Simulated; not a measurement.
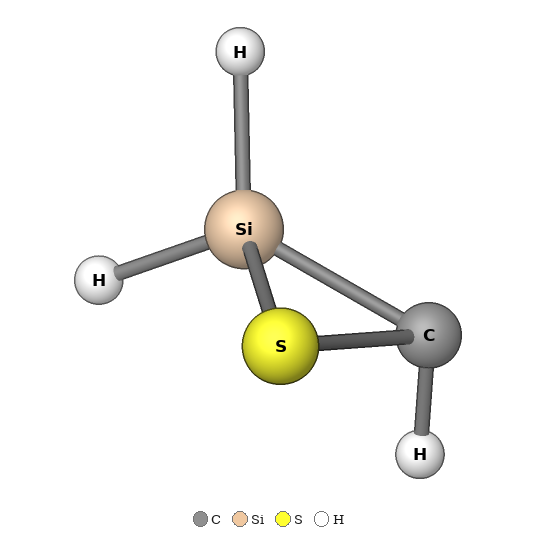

The species has charge −1 and is a spin singlet. The geometry was computed by an optimisation with PBE0-D4/def2-TZVPD. No frequency run is at hand to confirm it as a minimum. Properties computed with RHF-CCSD(T), frozen core/def2-TZVPPD.

What does the calculation give?

The species is CH₃SSi⁻.
- T1 diagnostic: 0.017

Run time: the CCSD(T)/def2-TZVPPD run behind this (6 atoms in its input) needed 41 s (wall time) on 2 threads of Arm Neoverse V1. The host was shared, and the program was a development build.
